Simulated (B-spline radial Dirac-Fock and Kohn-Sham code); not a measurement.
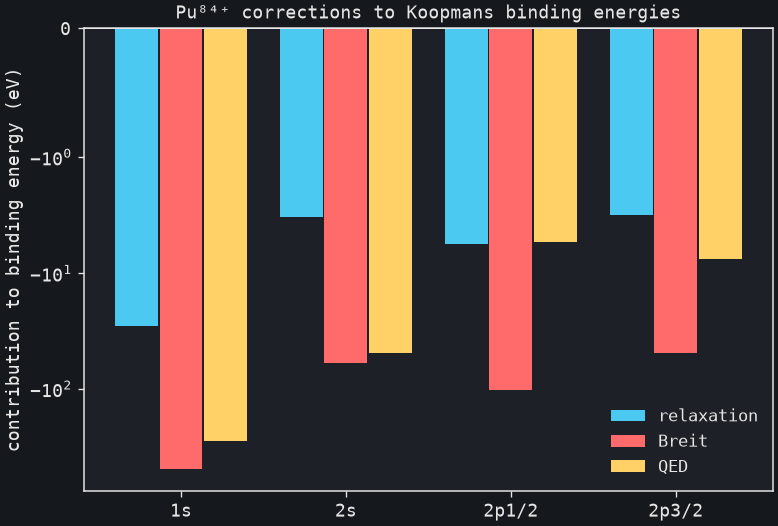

Bars give the relaxation, Breit and QED contributions (eV) to the binding energies of the deepest subshells, counted from the Koopmans value, on an axis that is logarithmic beyond ±1 eV. Species: plutonium in charge state +84 (Pu⁸⁴⁺). The calculation used Dirac–Fock ΔSCF (average of configuration, Fermi nucleus, Breit and QED terms, no correlation) (a B-spline radial code).

For which subshell is the relaxation energy largest in size?

Answer. 1s, −28.8 eV.
